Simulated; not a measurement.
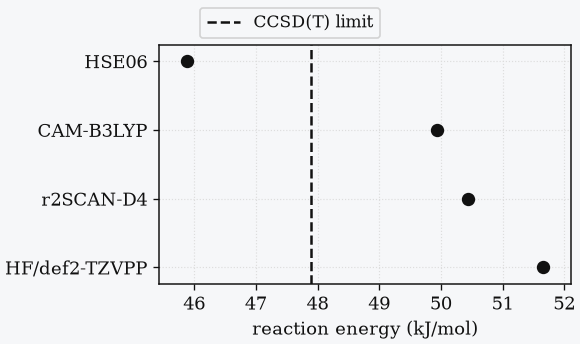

Electronic reaction energy of CH₇AlN₂O (C[O][Al]([NH2])[NH2]) + NH₃ (N) → AlN₃H₆ ([NH2][Al]([NH2])[NH2]) + CH₄O (CO) (SMILES in brackets) at several levels (functionals in def2-TZVPP unless a basis is named), isolated molecules at PBE0-D4 triple-zeta geometries, minima by their frequencies, no zero-point or thermal terms. The line is frozen-core CCSD(T) at the basis limit (MP2 extrapolated from triple and quadruple zeta, plus CCSD(T) less MP2 in a smaller set). No dispersion term is added to HSE06 and CAM-B3LYP.

Which level comes closest to the line (CCSD(T) limit), and which misses most?

Closest HSE06 (45.9 kJ/mol) and CAM-B3LYP (49.9 kJ/mol), against 47.9 kJ/mol; farthest HF/def2-TZVPP (51.7 kJ/mol).

What range do the values span, the line included?

From 45.9 kJ/mol (HSE06) to 51.7 kJ/mol (HF/def2-TZVPP).

Note: one conformer of each flexible molecule.
